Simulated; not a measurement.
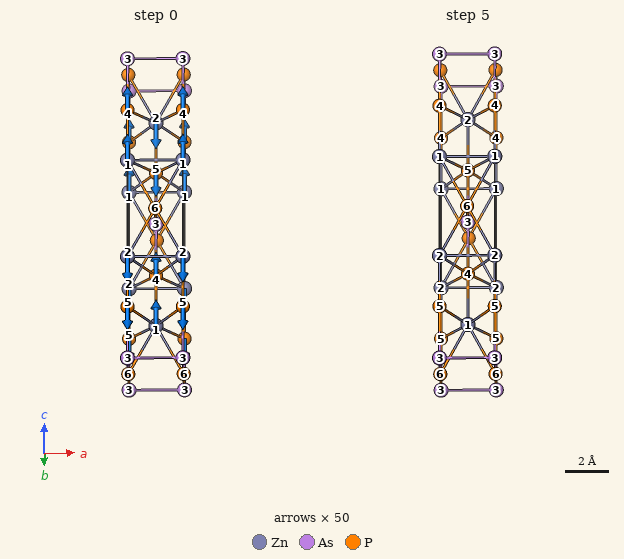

The structure of solid Zn₂AsP₃ (built on the Sr2PdO3-71 type type) before (left) and after (right) a relaxation, at one scale. The blue arrows give the displacements (the part carried along by the change of the cell is left out), magnified 50 times.

A ball-and-stick model of the conventional cell (2 times the calculation's cell), seen from a free direction. Lengths and directions refer to the drawn axes.

All numbers below come from DFT, r2SCAN+rVV10, plane waves, PAW.

Input
```yaml
crystal:
  lattice:
    - [-1.2960272977, 2.4567854394, 7.3524676668]
    - [1.2960272977, -2.4567854394, 7.3524676668]
    - [1.2960272977, 2.4567854394, -7.3524676668]
  atoms:
    - { symbol: Zn, position: [0.6610352142, 0.6610352142, 0.0] }
    - { symbol: Zn, position: [0.3389647858, 0.3389647858, 0.0] }
    - { symbol: As, position: [0.0, 0.0, 0.0] }
    - { symbol: P, position: [0.8285093679, 0.8285093679, 0.0] }
    - { symbol: P, position: [0.1714906321, 0.1714906321, 0.0] }
    - { symbol: P, position: [0.5, 0.0, 0.5] }
kpoints:
  mp_grid: { grid: [10, 10, 10] }
hamiltonian:
  xc: r2scan
  dispersion: rvv10
scf:
  occupations: { method: fermi_dirac, width: 0.03 }
relax:
  f_tol: 0.01
  cell: {}
  max_steps: 120
```

Launched with:
```bash
dft run input.yaml --threads 2 --pin off --max-ram 29491MiB --backend cpu --events-out ev --progress --plain --runs-dir out
```

### Describe what moved and what it gained.

The largest moves relative to the cell, 0.026 Å, are those of Zn1 and Zn2. Zn1 goes along +c. Largest moves by element: Zn 0.026 Å, P 0.024 Å. As stays in place. The volume changes by +1.4 %, with a 2.592 → 2.585 Å (−0.3 %), b 4.914 → 4.920 Å (+0.1 %), c 14.705 → 14.934 Å (+1.6 %). Among the contacts that change: Zn1–P6 2.699 → 2.753 Å, Zn1–P4 2.463 → 2.499 Å, As3–P4 2.522 → 2.537 Å, As3–As3 2.592 → 2.585 Å. The space group stays Immm (No. 71). After 4 accepted moves (5 points after the start) the energy has fallen by 12.1 meV per cell of the calculation. Largest force component: 0.083 eV/Å at the start, 0.0003 eV/Å at the end. Pressure: 1.33 GPa at the start and 0.01 GPa at the end. The SCF was repeated once at an unchanged geometry on a basis and grid sized afresh for the cell, which shifted the energy by 0.3 meV per cell of the calculation at most. The run took 3.1 min on 2 threads of AMD EPYC 7R13 Processor (Zen 3), on a shared host, peak memory 1.2 GiB.
